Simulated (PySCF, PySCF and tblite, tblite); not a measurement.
# C₈H₈F₂: a path driven as rotation about a bond, and NMR exchange, part 2 of 2

PySCF and tblite. Atoms count from 0. The steps go on from the part before.

## (9) Barriers, rates and exchange

What the job is given:

```
{"job": {"smiles": "CC1=C[C@@]2(C(F)F)C=C[C@@H]12", "charge": 0, "mult": 1, "motion": "rotation", "what": "crowded single bond", "atoms": [3, 4], "drives": [{"terms": [["t", [2, 3, 4, 5], 0.1111111111111111], ["t", [2, 3, 4, 6], 0.1111111111111111], ["t", [2, 3, 4, 14], 0.1111111111111111], ["t", [7, 3, 4, 5], 0.1111111111111111], ["t", [7, 3, 4, 6], 0.1111111111111111], ["t", [7, 3, 4, 14], 0.1111111111111111], ["t", [9, 3, 4, 5], 0.1111111111111111], ["t", [9, 3, 4, 6], 0.1111111111111111], ["t", [9, 3, 4, 14], 0.1111111111111111]], "by": -120, "n": 8}], "study": "path", "level": {"kind": "nmr", "xc": "PBE0", "basis": "pcSseg-1"}, "fields": [300, 500, 800], "first": 2, "seed": 238, "kind": "path"}, "charge": 0, "multiplicity": 1}
C      2.634000     0.204568    -0.003872
C      1.183578    -0.053230     0.114902
C      0.387815    -0.745707     0.929584
C     -0.893592    -0.300222     0.250940
C     -1.878681    -1.344242    -0.201001
F     -2.781994    -0.829021    -1.074136
F     -1.259463    -2.356092    -0.861005
C     -1.407807     1.052698     0.704377
C     -0.610514     1.737731    -0.109626
C      0.035069     0.508824    -0.708078
H      3.181494    -0.321106     0.774350
H      2.829391     1.273667     0.078898
H      2.995767    -0.124739    -0.977557
H      0.534291    -1.370436     1.789131
H     -2.443022    -1.789582     0.635942
H     -2.133568     1.304275     1.453474
H     -0.419601     2.779972    -0.278178
H      0.038077     0.378960    -1.783007
```

Log:

```text
stationary points (kcal/mol above the start)
  n  kind          group   xTB      DFT    lowest mode
  0  minimum      C1       0.00     0.00      40.8
  1  saddle       C1       1.30     2.71     -41.5
  2  minimum      C1       0.22    -0.93      38.5

GFN2-xTB energies: T/K, barrier G, reaction G (kcal/mol), k forward, k back (1/s)
 150.00     1.59     0.25   1.52e+10   3.54e+10
 200.00     1.72     0.24   5.56e+10   1.03e+11
 250.00     1.85     0.23   1.25e+11      2e+11
 298.15     2.00     0.22   2.14e+11   3.12e+11
 350.00     2.16     0.21   3.28e+11   4.46e+11
 400.00     2.32     0.20   4.52e+11   5.81e+11
 500.00     2.65     0.18   7.21e+11    8.6e+11

PBE0/pcSseg-1 + D3(BJ) energies: T/K, barrier G, reaction G (kcal/mol), k forward, k back (1/s)
 150.00     2.99    -0.90   1.35e+08   6.54e+06
 200.00     3.12    -0.91   1.61e+09   1.63e+08
 250.00     3.26    -0.92   7.33e+09   1.15e+09
 298.15     3.40    -0.93   1.99e+10   4.13e+09
 350.00     3.56    -0.94   4.34e+10   1.12e+10
 400.00     3.72    -0.95   7.69e+10   2.31e+10
 500.00     4.06    -0.98   1.75e+11   6.53e+10
```

Barriers by level (kcal/mol; entropies in cal/(mol K)). Zero-point and thermal terms come from xTB in every row. ΔG‡ leaves symmetry out; the rate counts one path; effective ΔG‡, where given, is the barrier that would give that rate by Eyring's equation alone:

| level | ΔE‡ | with zero-point | ΔH‡ | ΔS‡ | ΔG‡ (298 K) | ΔE of reaction | k at 298 K (1/s) | effective ΔG‡ |
| --- | --- | --- | --- | --- | --- | --- | --- | --- |
| GFN2-xTB | 1.30 | 1.33 | 0.75 | -4.2 | 2.00 | 0.22 | 2.1e+11 | 2.00 |
| PBE0/pcSseg-1 + D3(BJ) | 2.71 | 2.74 | 2.15 | -4.2 | 3.40 | -0.93 | 2e+10 | 3.40 |

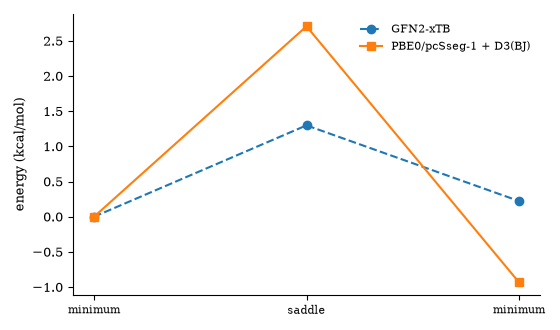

The xTB stationary points, at both levels.

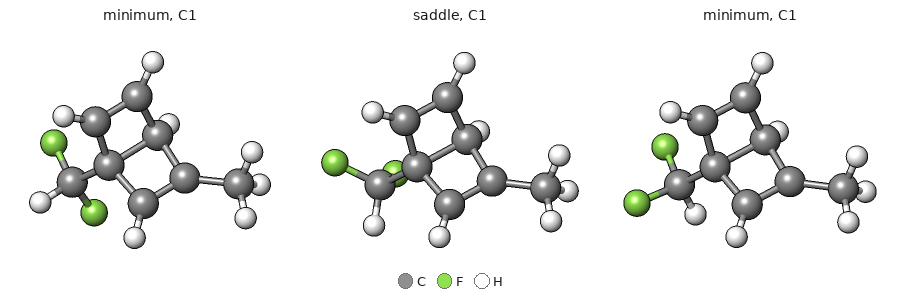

The stationary points in order.

Sites that the driver pairs across this motion, and where their lines would merge (no couplings; faster rotations or exchange between molecules can average them sooner):

| nucleus | sites: shielding (ppm) | proton frequency (MHz) | spread (Hz) | coalescence (K) | lines at 298 K |
| --- | --- | --- | --- | --- | --- |
| $^{19}$F | F6: 314.7; F6 (end): 307.7 | 800 | 5246 | not given | – |
| $^{19}$F | F5: 314.7; F5 (end): 315.7 | 800 | 755 | not given | – |
| $^{1}$H | H14: 25.03; H14 (end): 25.42 | 800 | 305 | not given | – |
| $^{1}$H | H17: 27.78; H17 (end): 28.11 | 800 | 266 | not given | – |
| $^{13}$C | C1: 20.5; C1 (end): 19.4 | 800 | 221 | not given | – |
| $^{13}$C | C9: 133.2; C9 (end): 132.1 | 800 | 214 | not given | – |
| $^{13}$C | C2: 47.0; C2 (end): 46.0 | 800 | 203 | not given | – |
| $^{1}$H | H15: 24.90; H15 (end): 24.68 | 800 | 182 | not given | – |

A dash: the driver gave no coalescence for this row (it judged the minor form too scarce).

Rows that set an atom against itself at the end compare its shielding in the two forms.

## (10) Nudged elastic band

What the job is given:

```
{"job": {"spring": 200, "steps": 30, "start": "idpp", "xc": "GFN2-xTB", "basis": "xTB", "kind": "neb"}, "charge": 0, "multiplicity": 1}
C      2.634000     0.204568    -0.003872
C      1.183578    -0.053230     0.114902
C      0.387815    -0.745707     0.929584
C     -0.893592    -0.300222     0.250940
C     -1.878681    -1.344242    -0.201001
F     -2.781994    -0.829021    -1.074136
F     -1.259463    -2.356092    -0.861005
C     -1.407807     1.052698     0.704377
C     -0.610514     1.737731    -0.109626
C      0.035069     0.508824    -0.708078
H      3.181494    -0.321106     0.774350
H      2.829391     1.273667     0.078898
H      2.995767    -0.124739    -0.977557
H      0.534291    -1.370436     1.789131
H     -2.443022    -1.789582     0.635942
H     -2.133568     1.304275     1.453474
H     -0.419601     2.779972    -0.278178
H      0.038077     0.378960    -1.783007
```

Log:

```text
image   E - E0 / eV
  0       0.0000
  1       0.0259
  2       0.0606
  3       0.0785
  4       0.0687
  5       0.0369
  6       0.0097
```

This input is unsound on purpose: springs far too stiff.

The run did not converge, so its numbers are no properties of the molecule.

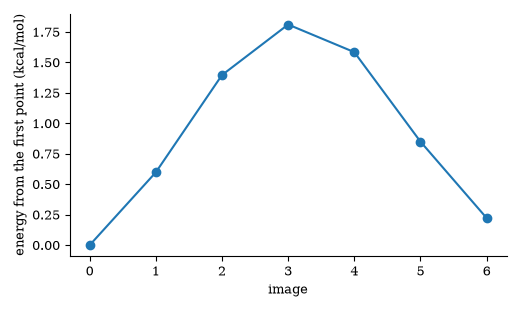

Energy along the band.

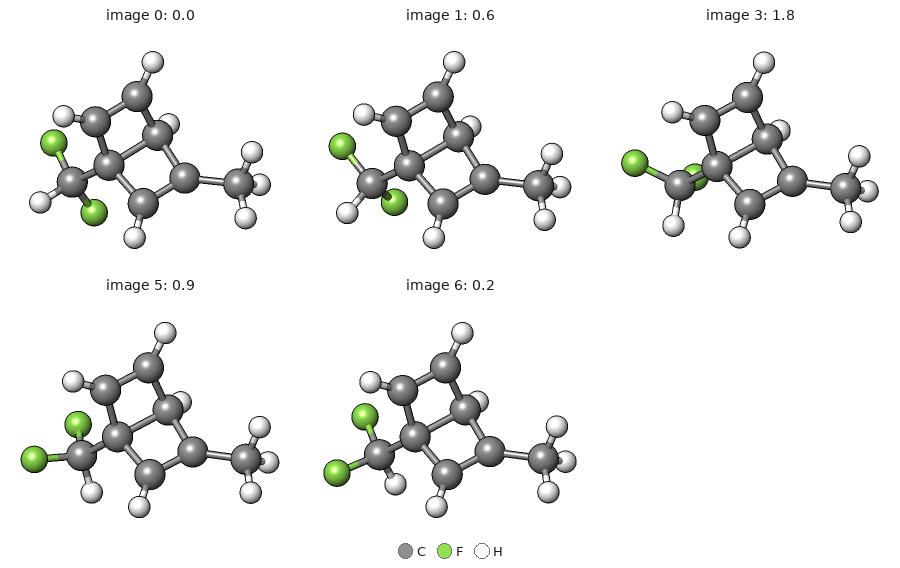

Images along the band, with energies in kcal/mol.

## (11) Results

What follows sums up all 2 parts.

| quantity | value |
| --- | --- |
| barrier (PBE0/pcSseg-1 + D3(BJ)) | ΔE‡ 2.7, ΔG‡(298 K) 3.4 kcal/mol |
| barrier (GFN2-xTB) | ΔE‡ 1.3 kcal/mol |
| rate at 298 K | 2e+10 s⁻¹ |
| end of the path | -0.9 kcal/mol from the start |
| stages that failed or stayed incomplete | 1 |

What this shows: DFT puts the top 2.7 kcal/mol above the start (xTB: 1.3); the rate from the DFT barrier is 2e+10 s⁻¹ at 298 K. An error of 1.4 kcal/mol changes that rate tenfold.
